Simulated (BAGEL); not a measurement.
# singlet CH4F2NSi+, step by step

Aim: the energy (singlet CH4F2NSi+, HF/def2-SVP), then a single-point energy (doublet CH4F2NSi, NEVPT2(3,3)/def2-SVP), then a single-point energy (doublet CH4F2NSi, CASPT2(3,3)/def2-SVP) of CH4F2NSi. 

The results are computed with BAGEL 1.2.2.

### 1 Starting point

The species is CH4F2NSi+ (9 atoms), meant as a singlet with charge +1. SMILES of the parent species: `[CH2][Si](N)(F)F`. The N3–H8 distance was set to 1.358 Å, away from the relaxed value. That shape belongs to the parent species and isn't relaxed for this state.

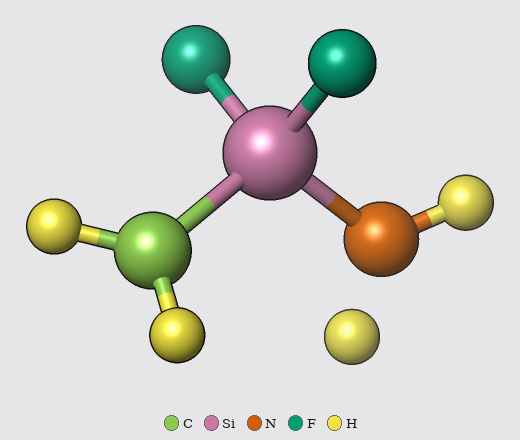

Viewed from a chosen angle; carbon green, silicon pink, nitrogen orange, fluorine teal, hydrogen yellow.

### 2 A single-point energy at HF/def2-SVP (density fitting with svp-jkfit) (run 1)

File hf.json:

```json
{ "bagel" : [

{
  "title" : "molecule",
  "basis" : "svp",
  "df_basis" : "svp-jkfit",
  "geometry" : [
    { "atom" : "C", "xyz" : [ -0.84381374,  2.48387303, -1.28297286 ] },
    { "atom" : "Si", "xyz" : [  1.56785474,  0.17179311, -0.44204474 ] },
    { "atom" : "N", "xyz" : [  0.67552607, -1.65084773,  2.01837868 ] },
    { "atom" : "F", "xyz" : [  2.23757368, -1.34527902, -2.95594740 ] },
    { "atom" : "F", "xyz" : [  4.17189734,  1.43337427,  0.37299414 ] },
    { "atom" : "H", "xyz" : [ -1.93588646,  3.49166397,  0.12865255 ] },
    { "atom" : "H", "xyz" : [ -1.24538054,  2.99258730, -3.22769002 ] },
    { "atom" : "H", "xyz" : [ -1.63196748, -2.76977158,  2.10307620 ] },
    { "atom" : "H", "xyz" : [  1.95789422, -2.57416792,  3.07757017 ] }
  ]
},
{ "title" : "hf", "charge" : 1 },
{ "title" : "print", "file" : "orbitals.molden", "orbitals" : true }

]}
```

Command:

```bash
$ BAGEL_NUM_THREADS=1 BAGEL hf.json > hf.out
```

Log:

```text
* using 1 threads per process

  ===============================================================
  ===============================================================

  *** Geometry ***

  { "atom" : "C", "xyz" : [     -0.843814,      2.483873,     -1.282973 ] },
  { "atom" : "Si", "xyz" : [      1.567855,      0.171793,     -0.442045 ] },
  { "atom" : "N", "xyz" : [      0.675526,     -1.650848,      2.018379 ] },
[... 5 lines of this table left out ...]
  { "atom" : "H", "xyz" : [      1.957894,     -2.574168,      3.077570 ] },

  Number of auxiliary basis functions:      506

  Since a DF basis is specified, we compute 2- and 3-index integrals:
    o Being stored without compression. Storage requirement is 0.036 GB

  Number of basis functions:       94
  Number of electrons      :       49

    * METHOD: MOLECULE                             0.25

  *** RHF ***

  === Nuclear Repulsion ===
   249.0618364868

      * DIIS with orbital gradients will be used.

  === RHF iteration (svp) ===
      0       -581.52717059          0.02166501           0.09
      1       -581.74194670          0.01354645           0.09
      2       -581.85170622          0.00126191           0.09
[... 13 lines of this table left out ...]
     16       -581.85344492          0.00000000           0.09
    * SCF iteration converged.

    * Permanent dipole moment:
           (    3.104612,    -1.499293,     0.049846) a.u.

    * METHOD: HF                                   1.74

    * METHOD: PRINT                                0.01

  ===============================================================
```

Run time: 2.2 s. Hardware: 1 thread of Arm Neoverse V2, shared host; peak memory 0.15 GiB.

### 3 Doublet neutral CH4F2NSi: the energy at NEVPT2(3,3)/def2-SVP (density fitting with svp-jkfit) (run 2)

File nevpt2.json:

```json
{ "bagel" : [

{
  "title" : "molecule",
  "basis" : "svp",
  "df_basis" : "svp-jkfit",
  "angstrom" : "false",
  "geometry" : [
    { "atom" : "C", "xyz" : [ -0.84381374,  2.48387303, -1.28297286 ] },
    { "atom" : "Si", "xyz" : [  1.56785474,  0.17179311, -0.44204474 ] },
    { "atom" : "N", "xyz" : [  0.67552607, -1.65084773,  2.01837868 ] },
    { "atom" : "F", "xyz" : [  2.23757368, -1.34527902, -2.95594740 ] },
    { "atom" : "F", "xyz" : [  4.17189734,  1.43337427,  0.37299414 ] },
    { "atom" : "H", "xyz" : [ -1.93588646,  3.49166397,  0.12865255 ] },
    { "atom" : "H", "xyz" : [ -1.24538054,  2.99258730, -3.22769002 ] },
    { "atom" : "H", "xyz" : [ -1.63196748, -2.76977158,  2.10307620 ] },
    { "atom" : "H", "xyz" : [  1.95789422, -2.57416792,  3.07757017 ] }
  ]
},
{
  "title" : "hf",
  "charge" : 1
},
{
  "title" : "casscf",
  "nstate" : 1,
  "nact" : 3,
  "nclosed" : 23,
  "nspin" : 1,
  "active" : [23, 25, 26],
  "maxiter" : 200,
  "natocc" : "true"
},
{
  "title" : "nevpt2",
  "nstate" : 1,
  "nact" : 3,
  "nclosed" : 23,
  "nspin" : 1,
  "active" : [23, 25, 26],
  "maxiter" : 200,
  "natocc" : "true",
  "ncore" : 9
},
{
  "title" : "print",
  "file" : "orbitals.molden",
  "orbitals" : "true"
}

]}
```

Command:

```bash
$ BAGEL_NUM_THREADS=1 BAGEL nevpt2.json > nevpt2.out
```

Log:

```text
* using 1 threads per process

  ===============================================================
  ===============================================================

  *** Geometry ***

  { "atom" : "C", "xyz" : [     -0.843814,      2.483873,     -1.282973 ] },
  { "atom" : "Si", "xyz" : [      1.567855,      0.171793,     -0.442045 ] },
  { "atom" : "N", "xyz" : [      0.675526,     -1.650848,      2.018379 ] },
[... 5 lines of this table left out ...]
  { "atom" : "H", "xyz" : [      1.957894,     -2.574168,      3.077570 ] },

[... 23 lines left out ...]
    * SCF iteration converged.
[... 1 line left out ...]
    * Permanent dipole moment:
[... 28 lines left out ...]
    * Second-order optimization converged. *
[... 13 lines left out ...]
     * ci vector, state   0, <S^2> = 0.7500
[... 3 lines left out ...]
    * METHOD: CASSCF                               7.21

    * freezing 9 orbitals

  === DF-NEVPT2 calculation ===

    * 3-index integral transformation done
    * assembly done

      NEVPT2 correlation energy:   -0.7227320931      0.27

          (+0)     -0.6109831967
          (+0)'    -0.0309674782
          (+1)     -0.0130426794
          (+1)'    -0.0000467837
          (+2)     -0.0004040158
          (-1)     -0.0611813781
          (-1)'    -0.0000819851
          (-2)     -0.0060245760

      NEVPT2 total energy:       -582.9547605573

    * METHOD: NEVPT2                               0.46

    * METHOD: PRINT                                0.01

  ===============================================================
```

Run time: 9.9 s. Hardware: 1 thread of Arm Neoverse V2, shared host; peak memory 0.15 GiB.

### 4 Doublet neutral CH4F2NSi: a single-point energy at CASPT2(3,3)/def2-SVP (density fitting with svp-jkfit) (run 3)

File calc.json:

```json
{ "bagel": [

{
  "title": "molecule",
  "basis": "svp",
  "df_basis": "svp-jkfit",
  "geometry": [
    { "atom": "C", "xyz": [ -0.84381374,  2.48387303, -1.28297286 ] },
    { "atom": "Si", "xyz": [  1.56785474,  0.17179311, -0.44204474 ] },
    { "atom": "N", "xyz": [  0.67552607, -1.65084773,  2.01837868 ] },
    { "atom": "F", "xyz": [  2.23757368, -1.34527902, -2.95594740 ] },
    { "atom": "F", "xyz": [  4.17189734,  1.43337427,  0.37299414 ] },
    { "atom": "H", "xyz": [ -1.93588646,  3.49166397,  0.12865255 ] },
    { "atom": "H", "xyz": [ -1.24538054,  2.99258730, -3.22769002 ] },
    { "atom": "H", "xyz": [ -1.63196748, -2.76977158,  2.10307620 ] },
    { "atom": "H", "xyz": [  1.95789422, -2.57416792,  3.07757017 ] }
  ]
},
{
  "title": "hf",
  "charge": 1
},
{
  "title": "casscf",
  "nstate": 1,
  "nact": 3,
  "nclosed": 23,
  "nspin": 1,
  "active": [23, 25, 26],
  "maxiter": 200,
  "natocc": "true"
},
{
  "title": "print",
  "file": "orbitals.molden",
  "orbitals": "true"
},
{
  "title": "smith",
  "method": "caspt2",
  "ms": "true",
  "xms": "true",
  "sssr": "true",
  "shift": 0.2,
  "shift_imag": "true",
  "ncore": 9
}

]}
```

Command:

```bash
$ BAGEL_NUM_THREADS=1 BAGEL calc.json > calc.out
```

Log:

```text
* using 1 threads per process

  ===============================================================
  ===============================================================

  *** Geometry ***

  { "atom" : "C", "xyz" : [     -0.843814,      2.483873,     -1.282973 ] },
  { "atom" : "Si", "xyz" : [      1.567855,      0.171793,     -0.442045 ] },
  { "atom" : "N", "xyz" : [      0.675526,     -1.650848,      2.018379 ] },
[... 5 lines of this table left out ...]
  { "atom" : "H", "xyz" : [      1.957894,     -2.574168,      3.077570 ] },

[... 25 lines left out ...]
    * Permanent dipole moment:
[... 42 lines left out ...]
     * ci vector, state   0, <S^2> = 0.7500
[... 21 lines left out ...]
       #      aibj      arbs      arbi      airj      risj      airs      arst      rist         Etot      error   time
[... 9 lines left out ...]
      ------------------------------------------------------------------------------------------------------------------

    * CASPT2 energy : state  0     -582.9601882032
        w/o shift correction       -582.9576749495
        reference weight              0.8380125099

    * METHOD: SMITH                                1.21

  ===============================================================
```

Wall time 11 s (1 thread of Arm Neoverse V2, shared host); peak memory 0.31 GiB.

### 5 Outcome

| quantity | value |
| --- | --- |
| run 1, HF/def2-SVP: total energy | -581.85344 Eh |
| run 1, HF/def2-SVP: HOMO energy | -16.70 eV |
| run 1, HF/def2-SVP: LUMO energy | -8.10 eV |
| run 1, HF/def2-SVP: HOMO–LUMO gap | 8.60 eV |
| doublet neutral CH4F2NSi, run 2: total energy | -582.95476 Eh |
| doublet neutral CH4F2NSi, run 3: total energy | -582.96019 Eh |
